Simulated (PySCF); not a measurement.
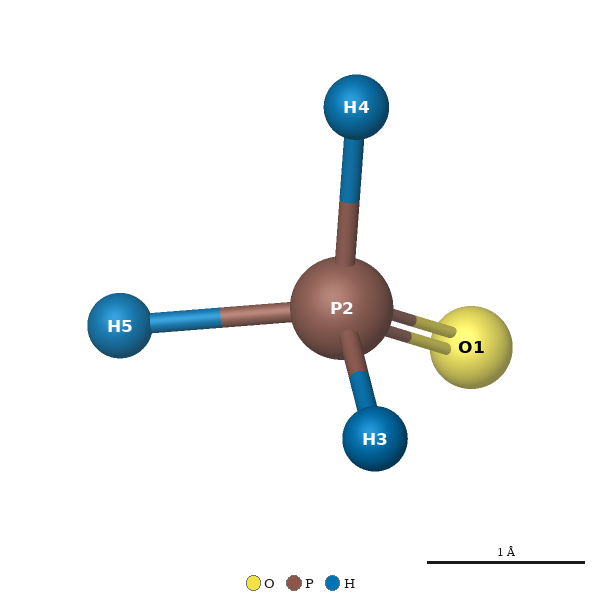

The atoms are numbered. The computed structure is the end point of a PBE0-D3(BJ)/def2-SVP optimisation. No frequency run is at hand to confirm it as a minimum.

Give these bond angles: O1–P2–H3, H3–P2–H4.

| angle | degrees |
| --- | --- |
| O1–P2–H3 | 117.7 |
| H3–P2–H4 | 100.1 |

Cost: the PBE0-D3(BJ)/def2-SVP geometry optimisation behind this (5 atoms in its input) took 4.8 s on one thread of Arm Neoverse N1, with a peak memory of 0.24 GiB. The host was shared with other jobs, which can slow a run.
